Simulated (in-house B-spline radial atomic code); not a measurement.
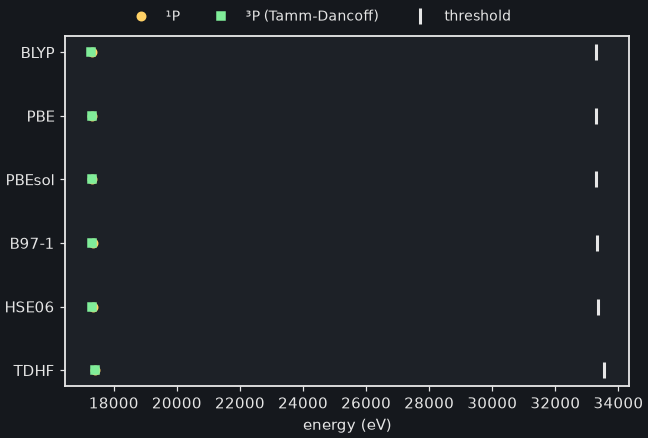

The closed-shell system No⁹²⁺, [He] 2s2 2p6. All runs are linear response, scalar-relativistic (spin-free X2C), without spin-orbit coupling, computed with an in-house B-spline radial code. The plot shows the lowest ¹P (full response) and ³P (Tamm-Dancoff) excitations, 2p→3s, by B97-1, BLYP, HSE06, PBE, PBEsol and TDHF, with each method's ionisation threshold.

**How do the methods compare?**

The ¹P energy runs from 17.30 keV (BLYP) to 17.41 keV (TDHF), the ³P energy from 17.27 keV (BLYP) to 17.39 keV (TDHF). The gap between the two (full singlet less Tamm-Dancoff triplet) is smallest for B97-1 (19.9 eV) and largest for BLYP (29.3 eV). The thresholds spread from 33.27 keV to 33.54 keV. Spin-orbit splitting, absent here, is large and would split and mix these terms.

Time and hardware: 6 timed runs behind this took 0.2 to 0.4 s of wall time each (median 0.2 s), on one thread of Intel Xeon Platinum 8375C (Ice Lake). The hosts were shared with other jobs, which can slow a run.
